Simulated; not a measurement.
# Calculations on C₅H₉F

Part 1: Relaxation

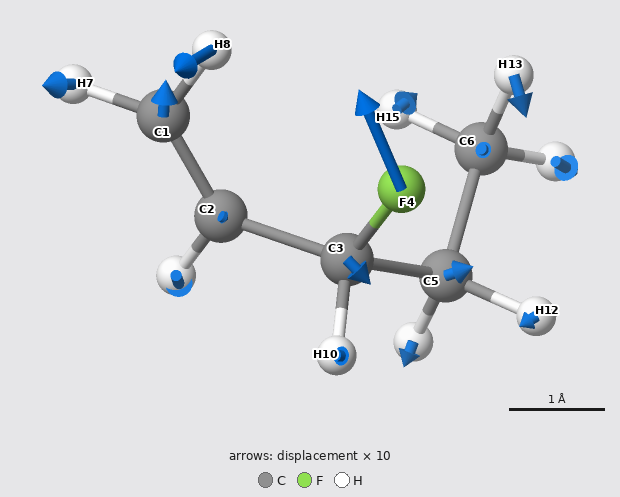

This is a relaxation of C$_{5}$H$_{9}$F. The starting structure is drawn; blue arrows show the displacements, 10 times their true length. The two geometries are superimposed by the best rigid fit.

The picture is a ball-and-stick view, seen at a tilt.

The run was meant to prepare an end point of a later path (torsion) calculation, from a guessed geometry; whether the relaxed structure still is that end point isn't judged here.

These are results of RKS B3LYP/cc-pVDZ, not measurements.

The input:
```yaml
crystal:
  periodic: [false, false, false]
  atoms:
    - { symbol: C, position_ang: [-1.8022, -1.397, -0.0884] }
    - { symbol: C, position_ang: [-0.5201, -1.3034, -0.2135] }
    - { symbol: C, position_ang: [0.3663, -0.5779, 0.7244] }
    - { symbol: F, position_ang: [-0.2268, -0.0058, 1.7617] }
    - { symbol: C, position_ang: [1.2333, 0.509, 0.0524] }
    - { symbol: C, position_ang: [0.392, 1.6676, -0.5027] }
    - { symbol: H, position_ang: [-2.427, -1.8939, -0.8159] }
    - { symbol: H, position_ang: [-2.3282, -0.8335, 0.7076] }
    - { symbol: H, position_ang: [-0.0353, -1.8039, -0.9971] }
    - { symbol: H, position_ang: [1.0774, -1.3143, 1.2104] }
    - { symbol: H, position_ang: [1.8429, 0.0883, -0.704] }
    - { symbol: H, position_ang: [1.9286, 0.9497, 0.8363] }
    - { symbol: H, position_ang: [-0.2888, 2.1282, 0.255] }
    - { symbol: H, position_ang: [1.0183, 2.4463, -0.8848] }
    - { symbol: H, position_ang: [-0.2522, 1.2897, -1.312] }
basis:
  gaussian: { orbitals: cc-pVDZ }
hamiltonian:
  xc: b3lyp
relax:
  f_tol: 0.015
  max_steps: 40
```

Launched with:
```bash
dft run input.yaml --threads 2 --pin off --max-ram 3072MiB --backend cpu --events-out ev --progress --plain --runs-dir out
```

Question: Atoms of which element are displaced furthest, and by how much?

Answer: Fluorine: up to 0.12 Å, against 0.08 Å for hydrogen.

Question: What happened in the run?

Answer: F4 moves most after the best rigid fit: 0.12 Å. By element the largest moves are F 0.12 Å, H 0.08 Å, C 0.04 Å. Near-neighbour distances that change, for instance: C3–F4 1.325 → 1.404 Å, C2–H9 1.049 → 1.097 Å, C5–H11 1.059 → 1.105 Å, C1–C2 1.292 → 1.334 Å. Bond angles that change, for instance: C2–C3–F4 116.1° → 109.9°, F4–C3–H10 103.0° → 106.4°, C5–C6–H13 113.5° → 110.4°. The energy falls by 9.52 kcal/mol in 6 geometry steps. Largest force component: 3.3 eV/Å at the start, 0.013 eV/Å at the end.

Part 2: Relaxation

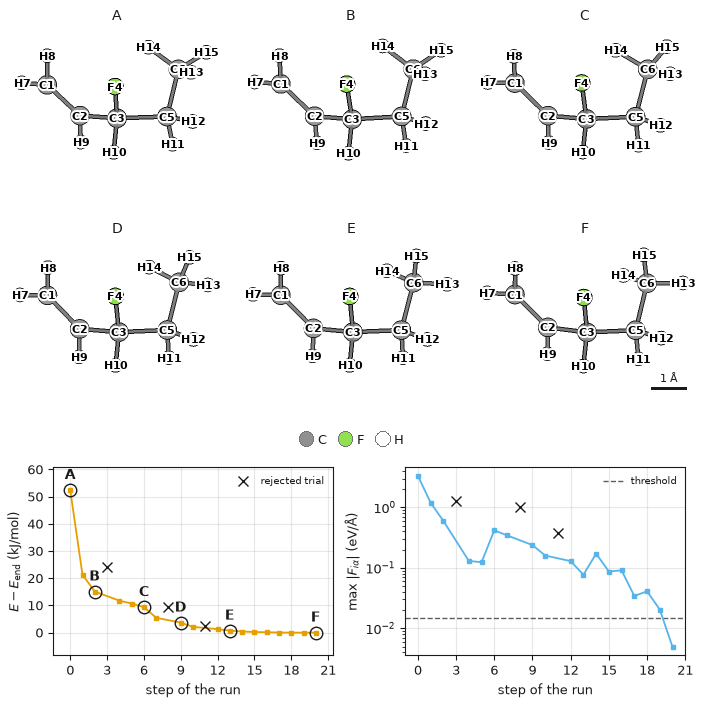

Frames of a relaxation of C₅H₉F, marked on the history of the run. The picture is a ball-and-stick view, seen at a tilt.

The run was meant to prepare an end point of a later path (torsion) calculation, from a guessed geometry; whether the relaxed structure still is that end point isn't judged here.

Method: RKS B3LYP/cc-pVDZ. Settings: no spin polarisation; force threshold 0.015 eV/Å; at most 40 steps.

> What happens along the run?

The energy falls by 52.4 kJ/mol in 17 accepted moves (20 points after the start). The largest force component goes from 3.3 to 0.0049 eV/Å. The line search rejected the trial steps at points 3, 8, 11 of the run, counted from 0. The atom that moves furthest after the best rigid fit is H14 (1.00 Å). By element the largest moves are H 1.00 Å, C 0.16 Å, F 0.07 Å. Among the contacts that change: C3–F4 1.325 → 1.404 Å, C2–H9 1.049 → 1.097 Å, C5–H11 1.059 → 1.105 Å, C1–C2 1.292 → 1.334 Å. Bond angles that change, for instance: C2–C3–F4 116.1° → 109.9°, F4–C3–H10 103.0° → 106.4°, C6–C5–H12 107.0° → 110.0°. Among other motions, groups turn about C5–C6 by about 60°. From step 0 to 2: F4 moves most (0.10 Å), energy −37.3 kJ/mol. From step 2 to 6: H13 moves most (0.34 Å), energy −5.75 kJ/mol. From step 6 to 9: H15 moves most (0.28 Å), energy −5.68 kJ/mol. From step 9 to 13: H14 moves most (0.24 Å), energy −2.95 kJ/mol. From step 13 to 20: H atoms move most (0.21 Å), energy −0.73 kJ/mol.

| step | E − E(0), kJ/mol | largest force component, eV/Å | note |
| --- | --- | --- | --- |
| 0 | 0.00 | 3.3228 |  |
| 1 | -31.14 | 1.1928 |  |
| 2 | -37.30 | 0.5969 |  |
| 3 | -28.23 | 1.2737 | rejected |
| 4 | -40.65 | 0.1303 |  |
| 5 | -41.70 | 0.1239 |  |
| 6 | -43.05 | 0.4179 |  |
| 7 | -46.94 | 0.3444 |  |
| 8 | -43.09 | 1.0111 | rejected |
| 9 | -48.73 | 0.2381 |  |
| 10 | -50.28 | 0.1600 |  |
| 11 | -50.07 | 0.3840 | rejected |
| 12 | -51.13 | 0.1291 |  |
| 13 | -51.68 | 0.0769 |  |
| 14 | -51.99 | 0.1719 |  |
| 15 | -52.17 | 0.0870 |  |
| 16 | -52.24 | 0.0909 |  |
| 17 | -52.36 | 0.0342 |  |
| 18 | -52.40 | 0.0411 |  |
| 19 | -52.41 | 0.0204 |  |
| 20 | -52.41 | 0.0049 |  |

Part 3: Path

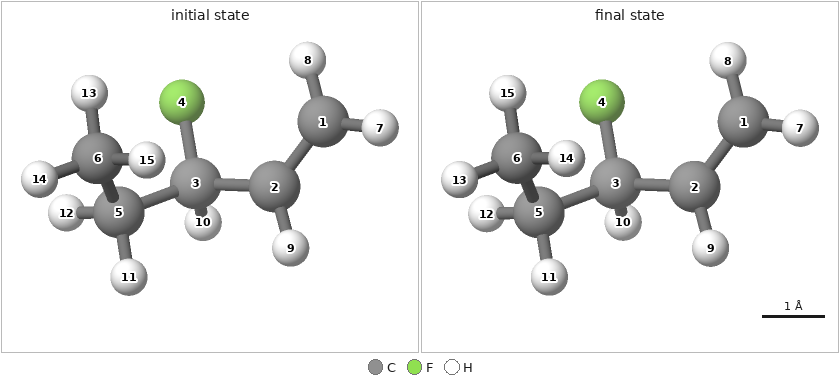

The two relaxed end points of a path for C₅H₉F. A ball-and-stick model, seen from a free direction.

These are results of an electronic-structure code, RKS B3LYP/cc-pVDZ, not measurements.

Set-up: 7 movable images; climbing image; force threshold 0.03 eV/Å; iteration limit 60.

Start:
```xyz
15

C    -1.8369   -1.3793   -0.0776
C    -0.5125   -1.2978   -0.2146
C     0.4016   -0.5692    0.7306
F    -0.3462   -0.0007    1.7738
C     1.2356    0.5350    0.0721
C     0.4003    1.6748   -0.5137
H    -2.4483   -1.9321   -0.7943
H    -2.3417   -0.8973    0.7619
H    -0.0068   -1.7885   -1.0550
H     1.0879   -1.3003    1.2003
H     1.8624    0.0672   -0.7084
H     1.9288    0.9280    0.8351
H    -0.2437    2.1164    0.2622
H     1.0493    2.4696   -0.9136
H    -0.2515    1.3234   -1.3295
```

End:
```xyz
15

C    -1.7977   -1.4217   -0.2056
C    -0.4701   -1.3053   -0.2687
C     0.3727   -0.5740    0.7387
F    -0.4449   -0.0403    1.7473
C     1.2176    0.5585    0.1459
C     0.3904    1.6981   -0.4514
H    -2.3553   -1.9733   -0.9659
H    -2.3600   -0.9696    0.6139
H     0.0925   -1.7668   -1.0891
H     1.0472   -1.2987    1.2348
H     1.8873    0.1195   -0.6154
H     1.8687    0.9447    0.9485
H     1.0437    2.5069   -0.8148
H    -0.2267    1.3520   -1.2961
H    -0.2873    2.1191    0.3072
```

> What barrier does the band find between them, and by what path?

The two ends have the same energy, and the highest point, image 4, lies 0.125 eV above the start. The motion is a rotation about the C5–C6 bond by about 120°. No bond forms or breaks between the ends. The band converged in 8 iterations. The largest component of the band force went from 18 to 0.025 eV/Å. The climbing image converged on the top of the path. Its vibrational analysis gives one imaginary mode (234i cm⁻¹), as a transition state must have.

Energies of the converged images:

```json
{"image": "0", "path (Å)": "0.00", "E (eV)": "0.000"}
{"image": "1", "path (Å)": "0.48", "E (eV)": "0.011"}
{"image": "2", "path (Å)": "0.95", "E (eV)": "0.051"}
{"image": "3", "path (Å)": "1.43", "E (eV)": "0.102"}
{"image": "4", "path (Å)": "1.90", "E (eV)": "0.125"}
{"image": "5", "path (Å)": "2.36", "E (eV)": "0.103"}
{"image": "6", "path (Å)": "2.83", "E (eV)": "0.053"}
{"image": "7", "path (Å)": "3.29", "E (eV)": "0.012"}
{"image": "8", "path (Å)": "3.75", "E (eV)": "0.000"}
```

The geometry at the top of the path:

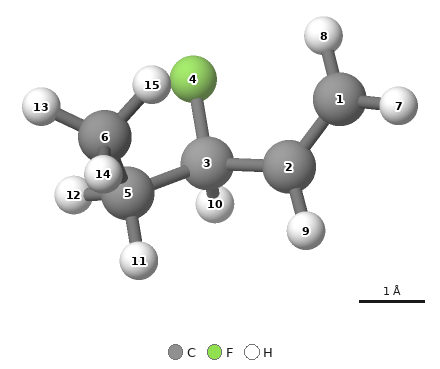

The run took 4.2 min on 2 threads of Arm Neoverse V1 (shared host), peak memory 0.34 GiB.
